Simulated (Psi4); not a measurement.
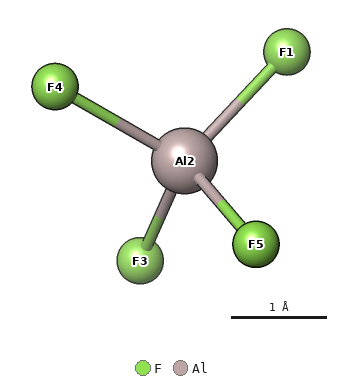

Figure 1. The structure as given in the input (ball-and-stick view, seen at a tilt; atoms are numbered from 1 in the order of the input). Sticks mark near contacts.

## Energy and gradient calculation of AlF$_{4}$ (part 1 of 2)

System: AlF$_{4}$, multiplicity 2.
Method: B3LYP/6-31G*, UKS (Psi4 1.11).

The geometry comes from this level: PBE0-D4/def2-TZVPD.

**Input file (job.inp)**
```
memory 1600 mb

molecule {
  0 2
  F
  Al 1 1.688887
  F 2 1.688882 1 109.4705
  F 2 1.688892 3 109.47011 1 119.99963
  F 2 1.688837 3 109.47053 4 120.00065
  units angstrom
  symmetry c1
}

set reference uks
set puream true
set e_convergence 1e-09
set d_convergence 1e-08
set scf_type pk
set dft_radial_points 99
set dft_spherical_points 590
set maxiter 200

e, wfn = gradient('b3lyp/6-31G*', return_wfn=True)
oeprop(wfn, 'MAYER_INDICES', 'DIPOLE', 'LOWDIN_CHARGES')
print_variables()
```

Run on 1 thread of Intel Xeon @ 2.90GHz (Ice Lake), 16 GiB of memory available, shared host.

Command:
```bash
psi4 -n 1 job.inp job.out
```

**Log**
```
Psi4 1.11 release

gradient() will perform analytic gradient computation.

   => Loading Basis Set <=

    Name: 6-31G*
    Role: ORBITAL
    Keyword: BASIS

         ---------------------------------------------------------
                                   SCF
                              UKS Reference
                        1 Threads,   1525 MiB Core
         ---------------------------------------------------------

  ==> Geometry <==

    Molecular point group: c1
    Full point group: C1

    Geometry (in Angstrom), charge = 0, multiplicity = 2:

       Center              X                  Y                   Z               Mass
    ------------   -----------------  -----------------  -----------------  -----------------
         F            0.000009175294     0.000016088243    -1.688885821482    18.998403162730
         AL           0.000009175294     0.000016088243     0.000001178518    26.981538530000
         F            0.000009175294    -1.592284212003     0.562941818160    18.998403162730
         F           -1.378979959939     0.796130081295     0.562982228500    18.998403162730
         F            1.378948578595     0.796115193938     0.562960101090    18.998403162730

  Running in c1 symmetry.

  Rotational constants: A =      0.11666  B =      0.11666  C =      0.11666 [cm^-1]
  Rotational constants: A =   3497.37769  B =   3497.33114  C =   3497.28111 [MHz]
  Nuclear repulsion =  239.890503312366121

  Charge       = 0
  Multiplicity = 2
  Electrons    = 49
  Nalpha       = 25
  Nbeta        = 24

  ==> Algorithm <==

  SCF Algorithm Type is PK.
  DIIS enabled.
  MOM disabled.
  Fractional occupation disabled.
  Guess Type is SAD.
  Energy threshold   = 1.00e-09
  Density threshold  = 1.00e-08
  Integral threshold = 1.00e-12

  ==> Primary Basis <==

  Basis Set: 6-31G*
    Blend: 6-31G*
    Number of shells: 32
    Number of basis functions: 74
    Number of Cartesian functions: 79
    Spherical Harmonics?: true
    Max angular momentum: 2

  ==> DFT Potential <==

   => LibXC <=

    Version 7.1.2

   => Composite Functional: B3LYP <=

    B3LYP Hyb-GGA Exchange-Correlation Functional

    Deriv               =              1
    GGA                 =           TRUE
    Meta                =          FALSE

    Exchange Hybrid     =           TRUE
    MP2 Hybrid          =          FALSE

   => Exchange Functionals <=

    0.0800   Slater exchange
    0.7200         Becke 88

   => Exact (HF) Exchange <=

    0.2000               HF

   => Correlation Functionals <=

    0.1900   Vosko, Wilk & Nusair (VWN5_RPA)
    0.8100   Lee, Yang & Parr

   => LibXC Density Thresholds  <==

    XC_HYB_GGA_XC_B3LYP:  1.00E-15

   => Molecular Quadrature <=

    Radial Scheme          =       TREUTLER
    Pruning Scheme         =           NONE
    Nuclear Scheme         =       TREUTLER

    Blocking Scheme        =         OCTREE
    BS radius alpha        =              1
    Pruning alpha          =              1
    Radial Points          =             99
    Spherical Points       =            590
    Total Points           =         281948
    Total Blocks           =           2123
    Max Points             =            256
    Max Functions          =             72
    Weights Tolerance      =       1.00E-15

  ==> Integral Setup <==

  Using in-core PK algorithm.
   Calculation information:
      Number of atoms:                   5
      Number of AO shells:              32
      Number of primitives:             87
      Number of atomic orbitals:        79
      Number of basis functions:        74

      Integral cutoff                 1.00e-12
      Number of threads:                 1

  Performing in-core PK
  Using 7703400 doubles for integral storage.
  We computed 119935 shell quartets total.
  Whereas there are 139656 unique shell quartets.

  ==> DiskJK: Disk-Based J/K Matrices <==

    J tasked:                  Yes
    K tasked:                  Yes
    wK tasked:                  No
    Memory [MiB]:              668
    Schwarz Cutoff:          1E-12

  Cached 100.0% of DFT collocation blocks in 0.464 [GiB].

  Minimum eigenvalue in the overlap matrix is 3.0352926051E-02.
  Reciprocal condition number of the overlap matrix is 9.8150655125E-03.
    Using symmetric orthogonalization.

  ==> Pre-Iterations <==

  SCF Guess: Superposition of Atomic Densities via on-the-fly atomic UHF (no occupation information).

   -------------------------
    Irrep   Nso     Nmo
   -------------------------
     A         74      74
   -------------------------
    Total      74      74
   -------------------------

  ==> Iterations <==

                        Total Energy        Delta E     RMS |[F,P]|

   @UKS iter SAD:  -640.92668625025101   -6.40927e+02   0.00000e+00
   @UKS iter   1:  -641.79008653555979   -8.63400e-01   8.20396e-03 ADIIS/DIIS
   @UKS iter   2:  -641.26903744821516    5.21049e-01   1.69785e-02 ADIIS/DIIS
   @UKS iter   3:  -641.82806521641578   -5.59028e-01   6.56296e-03 ADIIS/DIIS
   @UKS iter   4:  -641.90461845324921   -7.65532e-02   1.30947e-03 ADIIS/DIIS
   @UKS iter   5:  -641.89733286593355    7.28559e-03   2.57808e-03 ADIIS/DIIS
   @UKS iter   6:  -641.90079630871185   -3.46344e-03   2.26194e-03 ADIIS/DIIS
   @UKS iter   7:  -641.90946161209592   -8.66530e-03   1.15730e-03 ADIIS/DIIS
   @UKS iter   8:  -641.91104885337029   -1.58724e-03   8.35532e-04 ADIIS/DIIS
   @UKS iter   9:  -641.91214437247424   -1.09552e-03   5.36185e-04 ADIIS/DIIS
   @UKS iter  10:  -641.91289048738736   -7.46115e-04   2.74640e-04 ADIIS/DIIS
   @UKS iter  11:  -641.91352213854634   -6.31651e-04   1.36554e-04 ADIIS/DIIS
   @UKS iter  12:  -641.91390290530683   -3.80767e-04   1.72029e-04 ADIIS/DIIS
   @UKS iter  13:  -641.91406079611090   -1.57891e-04   1.77479e-04 ADIIS/DIIS
   @UKS iter  14:  -641.91432899933011   -2.68203e-04   1.17659e-04 ADIIS/DIIS
   @UKS iter  15:  -641.91433397058222   -4.97125e-06   2.74129e-04 ADIIS/DIIS
   @UKS iter  16:  -641.91440007112544   -6.61005e-05   2.27360e-04 ADIIS/DIIS
   @UKS iter  17:  -641.91452312318609   -1.23052e-04   9.02012e-05 DIIS
   @UKS iter  18:  -641.91456567598334   -4.25528e-05   3.05342e-05 DIIS
   @UKS iter  19:  -641.91456861946631   -2.94348e-06   3.60076e-05 DIIS
   @UKS iter  20:  -641.91457314444619   -4.52498e-06   4.22362e-06 DIIS
   @UKS iter  21:  -641.91457334766665   -2.03220e-07   2.24576e-06 DIIS
   @UKS iter  22:  -641.91457338683711   -3.91705e-08   1.56592e-06 DIIS
   @UKS iter  23:  -641.91457341124851   -2.44114e-08   1.42706e-06 DIIS
   @UKS iter  24:  -641.91457342731303   -1.60645e-08   3.69664e-07 DIIS
   @UKS iter  25:  -641.91457343154184   -4.22881e-09   3.84020e-07 DIIS
   @UKS iter  26:  -641.91457343557443   -4.03259e-09   2.58730e-07 DIIS
   @UKS iter  27:  -641.91457343762431   -2.04989e-09   2.17645e-07 DIIS
   @UKS iter  28:  -641.91457344016317   -2.53885e-09   8.15856e-08 DIIS
   @UKS iter  29:  -641.91457344140952   -1.24635e-09   7.02075e-08 DIIS
   @UKS iter  30:  -641.91457344163621   -2.26692e-10   3.89789e-08 DIIS
   @UKS iter  31:  -641.91457344166724   -3.10365e-11   2.59751e-08 DIIS
   @UKS iter  32:  -641.91457344167861   -1.13687e-11   1.23471e-08 DIIS
   @UKS iter  33:  -641.91457344167941   -7.95808e-13   6.55549e-09 DIIS
  Energy and wave function converged.

  ==> Post-Iterations <==

   Electrons on quadrature grid:
      Nalpha   =   25.0000018585 ; deviation = 1.858e-06
      Nbeta    =   24.0000017340 ; deviation = 1.734e-06
      Ntotal   =   49.0000035925 ; deviation = 3.592e-06

   @Spin Contamination Metric:   4.682343135E-03
   @S^2 Expected:                7.500000000E-01
   @S^2 Observed:                7.546823431E-01
   @S   Expected:                5.000000000E-01
   @S   Observed:                5.000000000E-01

    Orbital Energies [Eh]
    ---------------------

    Alpha Occupied:

       1A    -56.106084     2A    -24.734575     3A    -24.734571
       4A    -24.734566     5A    -24.734555     6A     -4.200063
       7A     -2.753341     8A     -2.753341     9A     -2.753269
      10A     -1.217241    11A     -1.201378    12A     -1.201374
      13A     -1.201312    14A     -0.544881    15A     -0.503229
      16A     -0.503228    17A     -0.497161    18A     -0.484776
      19A     -0.472091    20A     -0.472089    21A     -0.462111
      22A     -0.460380    23A     -0.459163    24A     -0.439972
      25A     -0.439969

    Alpha Virtual:

      26A     -0.004459    27A      0.063705    28A      0.063706
      29A      0.066458    30A      0.226869    31A      0.261987
      32A      0.261991    33A      0.263992    34A      0.517208
      35A      0.523475    36A      0.784547    37A      0.784557
      38A      0.784992    39A      1.182458    40A      1.193250
      41A      1.193253    42A      1.206464    43A      1.220473
      44A      1.225224    45A      1.225224    46A      1.230081
      47A      1.303448    48A      1.326968    49A      1.326970
      50A      1.331123    51A      1.692230    52A      1.694098
      53A      1.694106    54A      1.748012    55A      1.756565
      56A      1.756566    57A      1.771611    58A      1.771612
      59A      1.779204    60A      1.779230    61A      1.784604
      62A      1.791128    63A      1.791957    64A      1.791958
      65A      1.793450    66A      2.061912    67A      2.061916
      68A      2.067279    69A      2.309556    70A      2.321094
      71A      2.490811    72A      2.747787    73A      2.748583
      74A      2.748599

    Beta Occupied:

       1A    -56.106248     2A    -24.726343     3A    -24.726337
       4A    -24.726333     5A    -24.726323     6A     -4.200312
       7A     -2.753649     8A     -2.753649     9A     -2.753491
      10A     -1.196227    11A     -1.179025    12A     -1.179002
      13A     -1.179000    14A     -0.537857    15A     -0.489349
      16A     -0.486484    17A     -0.486482    18A     -0.454070
      19A     -0.451039    20A     -0.440204    21A     -0.440202
      22A     -0.423582    23A     -0.411477    24A     -0.411474

    Beta Virtual:

      25A     -0.356830    26A     -0.002287    27A      0.068207
      28A      0.069486    29A      0.069488    30A      0.228833
      31A      0.263814    32A      0.263818    33A      0.263937
      34A      0.523303    35A      0.523890    36A      0.786093
      37A      0.786103    38A      0.787548    39A      1.204607
      40A      1.204609    41A      1.210500    42A      1.224663
      43A      1.230519    44A      1.235660    45A      1.238321
      46A      1.238322    47A      1.309222    48A      1.336033
      49A      1.338358    50A      1.338360    51A      1.702358
      52A      1.702878    53A      1.702885    54A      1.762083
      55A      1.762084    56A      1.762280    57A      1.786258
      58A      1.786378    59A      1.786380    60A      1.795319
      61A      1.799131    62A      1.799322    63A      1.805513
      64A      1.805947    65A      1.805948    66A      2.072325
      67A      2.072331    68A      2.072448    69A      2.322950
      70A      2.323699    71A      2.498045    72A      2.755519
      73A      2.755535    74A      2.756829

    Final Occupation by Irrep:
              A
    DOCC [    24 ]
    SOCC [     1 ]
    NA   [    25 ]
    NB   [    24 ]

  @UKS Final Energy:  -641.91457344167941

   => Energetics <=
```

Run time: the Psi4 run behind this (5 atoms in its input) needed 35 s (wall time) on one thread of Intel Xeon Platinum 8375C (Ice Lake). The machine was shared, so the time is rough.
